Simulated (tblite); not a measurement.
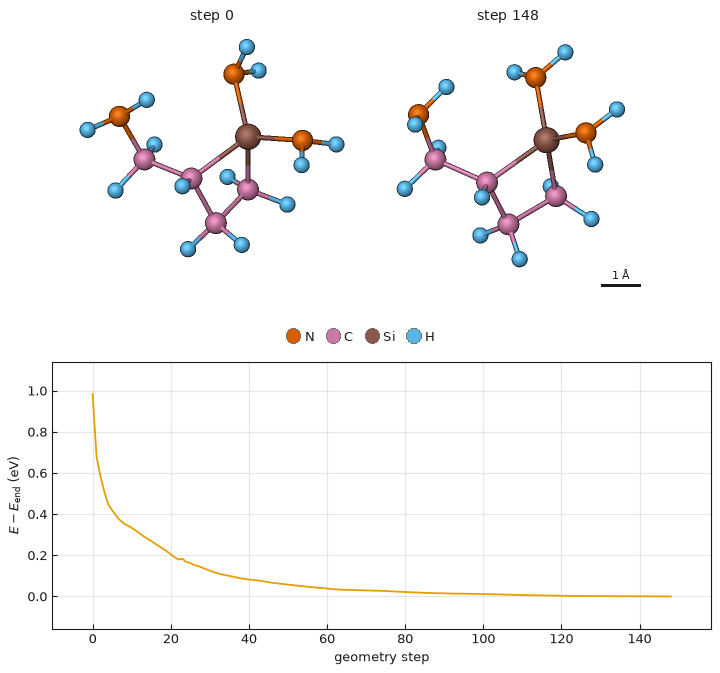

First and last geometry of a relaxation of C4H13N3Si, with the history of the run. The picture is a ball-and-stick view, seen at a tilt.

Method: GFN2-xTB geometry optimisation, gas phase in tblite 0.8.0. 

Question: What do the curves and the structures tell?

Answer: It converged. An H atom moves most after the best rigid fit: 1.26 Å. Largest moves by element: H 1.26 Å, N 0.48 Å, C 0.36 Å, Si 0.12 Å. Among the contacts that change: C–Si 1.864 → 1.923 Å, N–Si 1.784 → 1.726 Å, H–N 1.058 → 1.006 Å, C–C 1.500 → 1.544 Å. Bond angles that change, for instance: Si–N–H 104.6° → 118.4°, Si–N–H 106.7° → 118.4°, N–Si–N 115.8° → 104.1°. Among other motions, torsion angles change about N–Si by about 40°, C–N by about 40°, C–C by about 25°. The energy falls by 0.983 eV in 148 geometry steps. Cost: 2 s on 1 thread of Arm Neoverse N1, with other jobs on the host.
